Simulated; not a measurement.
# A series of single points on ThS

System: ThS (Fm-3m, 2 atoms in the cell).
Method: DFT PBEsol, scalar-relativistic, plane waves, PAW, no spin polarisation.

The 5 runs differ only in the geometry, by an even scaling of the cell at fixed fractional positions.

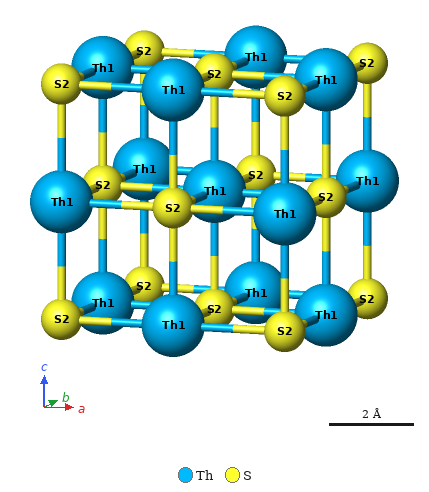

Figure 1. The structure of run 3 (ball-and-stick view of the cell 4 times as large as that of the calculation, set on its symmetry axes, seen slightly off an axis; atoms are numbered from 1 in the order of the input).

### Input of run 3
```yaml
crystal:
  lattice:
    - [0.0, 2.8444113957, 2.8444113957]
    - [2.8444113957, 0.0, 2.8444113957]
    - [2.8444113957, 2.8444113957, 0.0]
  atoms:
    - { symbol: Th, position: [0.5, 0.5, 0.5] }
    - { symbol: S, position: [0.0, 0.0, 0.0] }
basis:
  ecutwfc: 420
  ecutrho_ratio: 4
kpoints:
  mp_grid: { grid: [10, 10, 10] }
hamiltonian:
  xc: pbesol
scf:
  occupations: { method: gaussian, width: 0.05 }
output:
  forces: true
  stress: true
  eigenvalues: true
```

Command:
```bash
dft run input.yaml --threads 4 --pin off --max-ram 4096MiB --backend cpu --events-out ev --progress --plain --runs-dir out
```

Run 2 differs from it as follows:
```diff
-    - [0.0, 2.8444113957, 2.8444113957]
-    - [2.8444113957, 0.0, 2.8444113957]
-    - [2.8444113957, 2.8444113957, 0.0]
+    - [0.0, 2.8256976211, 2.8256976211]
+    - [2.8256976211, 0.0, 2.8256976211]
+    - [2.8256976211, 2.8256976211, 0.0]
```

### Results, with one run withheld

| run | volume per atom (Å³) | free energy per atom, from the lowest run given (meV) | pressure (GPa) |
| --- | --- | --- | --- |
| 1 | 22.111 | 0.71 | 2.86 |
| 2 | 22.562 | ? | ? |
| 3 | 23.013 | 0.00 | −2.41 |
| 4 | 23.527 | 11.87 | −4.93 |
| 5 | 24.765 | 69.93 | −9.84 |

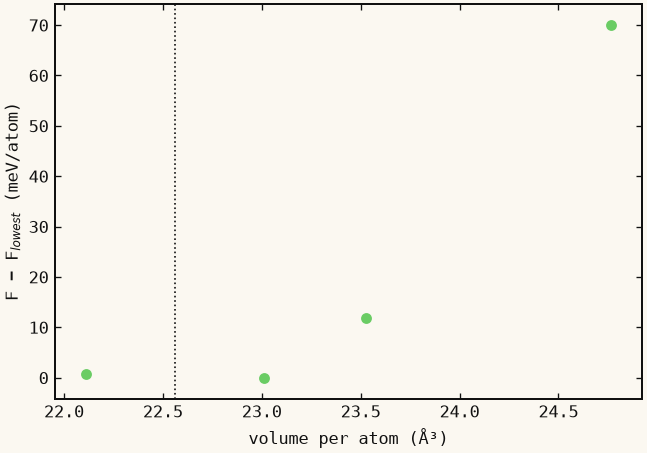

Figure 2. Free energy per atom of the runs given; the dotted line marks run 2.

Estimate the energy of run 2 from the others.

A quadratic polynomial in V^(−2/3) (the Birch–Murnaghan form), fitted to the 4 runs given, misses them by at most 0.05 meV per atom. With x = V^(−2/3) − 0.12251 Å⁻², it reads F = 6.1325 − 6996.8 x + 1.3028e+06 x² (meV per atom). At run 2 it gives −3.26 meV per atom, and the run itself gives −3.36. The slope of the fit gives a pressure −dF/dV of 0.07 GPa there, and the run prints 0.08 GPa. The fit has its minimum at 22.574 Å³ per atom, where V d²F/dV² gives 129 GPa: the bulk modulus at this level, since symmetry fixes the shape and the positions.

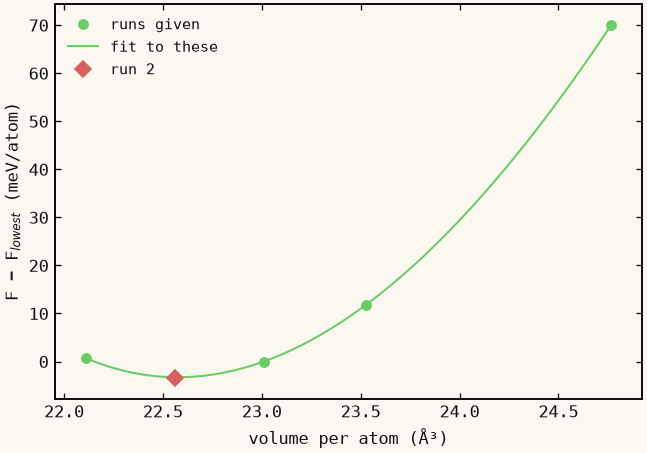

Figure 3. The fit and the withheld run.

### Output, shortened to warnings, some set-up lines, iterations and results (run 2)
```
Basis set: ecut = 420 eV, 893 PW (Γ), exchange–correlation on 54×54×54 points (8 copies of the dense FFT grid, shifted against one another)
Symmetry: 48 space group operations
k-points: 47 of 1000
Initial density: superposition of atomic densities (neutral atoms: chi_scale 0, normalization atom), corrected by the library's trained network
[...]
SCF iter   1: F=—  HF=-13944.942608 eV  |F-HF|=—  |Δ(HF+E_count)|=         —  Δρ=3.47e-3  dr2=5.37e-3  ethr=1.77e-3  ⟨swp⟩=4.7  Hψ=3143  notcnv=0
SCF iter   2: F=—  HF=-13944.940905 eV  |F-HF|=—  |Δ(HF+E_count)|=   1.70e-3  Δρ=1.49e-3  dr2=6.86e-4  ethr=2.98e-5  ⟨swp⟩=2.4  Hψ=1369  notcnv=0
SCF iter   3: F=—  HF=-13944.940995 eV  |F-HF|=—  |Δ(HF+E_count)|=   8.96e-5  Δρ=7.44e-4  dr2=1.18e-4  ethr=3.81e-6  ⟨swp⟩=2.5  Hψ=1088  notcnv=0
SCF iter   4: F=—  HF=-13944.941055 eV  |F-HF|=—  |Δ(HF+E_count)|=   6.01e-5  Δρ=3.15e-4  dr2=1.52e-5  ethr=6.56e-7  ⟨swp⟩=2.0  Hψ=805  notcnv=0
SCF iter   5: F=—  HF=-13944.941060 eV  |F-HF|=—  |Δ(HF+E_count)|=   4.88e-6  Δρ=5.65e-5  dr2=4.87e-7  ethr=8.46e-8  ⟨swp⟩=2.1  Hψ=898  notcnv=0
SCF iter   6: F=-13944.941060 eV  HF=-13944.941060 eV  |F-HF|=4.22e-9  |Δ(HF+E_count)|=   6.30e-7  Δρ=6.63e-6  dr2=9.12e-9  ethr=5.56e-10  ⟨swp⟩=5.9  Hψ=2958  notcnv=0
SCF 1 converged in 6 iterations: F = -13944.941060 eV  dr2 = 9.12e-9
SCF converged after 6 iterations
Free energy (F): -13944.941060 eV
Harris-Foulkes:  -13944.941060 eV  (|F-HF|=4.22e-9)
Internal energy: -13944.939643 eV  (E = F + TS)
E sigma→0 (E₀):  -13944.940352 eV
Entropy (-TS):   -0.001417 eV (-0.709 meV/atom)
Fermi energy:    15.324839 eV
--- Per-component energies (eV) ---
  E_band       = 26.590054
  E_kinetic    = 338.184621
  E_local      = -376.739732  (includes V_loc(G=0)·N_el)
  E_nonlocal   = 189.494049
  E_hartree    = 98.973467
  E_xc         = -484.698841
  E_vxc        = -268.744525  (∫ρ·V_xc dr)
  E_paw        = -12459.043403  (= ΣΔE_a)
  E_vpaw       = -53.552345  (= ΣTr[D̂ρ^β])
  E_aug_tail   = 0.000001  (compensation charges beyond the density's cutoff)
  E_ewald      = -1251.309083
  E_core_change = 0.199278  (= ΣΔE_core)
  E_smearing   = -0.001417  (= −TS)
  E_closure    = -0.000000  (closes the sum)
  Σ components = -13944.941060   (vs F -13944.941060, Δ=0.00e0)
--- Forces (eV/Å), atoms counted from 1 ---
  atom   1  Th     0.00000000    -0.00000000    -0.00000000
  atom   2  S     -0.00000000     0.00000000    -0.00000000
  max |Σ_I F_I| component: 6.97e-30 eV/Å
--- Stress (GPa, compression-positive) ---
        0.076538       0.000000       0.000000
        0.000000       0.076538       0.000000
        0.000000      -0.000000       0.076538
  P = ⅓ Tr σ = 0.0765 GPa (0.765 kbar)
```

Notes: Spin–orbit coupling is left out, which matters for Th.

Timing: 5 timed runs behind this (PBEsol single point; inputs of 2 atoms) needed 1.2 to 1.3 s of wall time each (median 1.2 s), on 4 threads (processor not recorded). The program was a development build.
